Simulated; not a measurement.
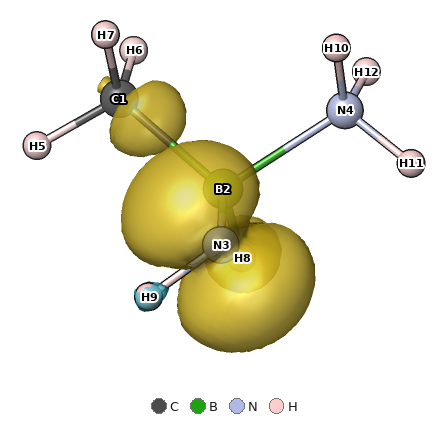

Figure. CH8BN2 (doublet). Isosurfaces of the spin density (α minus β) at +0.04 (yellow) and −0.04 e/Å³ (cyan), seen at an oblique angle.

Geometry: r2SCAN-D4/def2-SVP.

Method: isolated molecule in a Gaussian basis; Kohn-Sham density functional theory, functional PBE0.

```xyz
12

C    -0.5552    0.2970    0.9869
B    -0.3076    1.6565    0.1334
N    -0.0959    2.9024    0.9013
N    -1.7398    1.9687   -0.6796
H     0.3733   -0.0072    1.4982
H    -0.8575   -0.5593    0.3564
H    -1.3232    0.4204    1.7734
H     0.5155    1.4992   -0.7861
H     0.7761    2.8209    1.4400
H    -2.4964    2.0721    0.0018
H    -1.6458    2.8637   -1.1648
H    -2.0019    1.2487   -1.3548
```

> Where is the unpaired spin?

The unpaired spin (1 electron) lies mostly on N3 (about 0.8), in electrons by Hirshfeld's partition.

The run behind this (12 atoms in its input) took 9.9 s on 2 threads of Arm Neoverse V1. The host was shared, so the time is rough. The program was a development build.
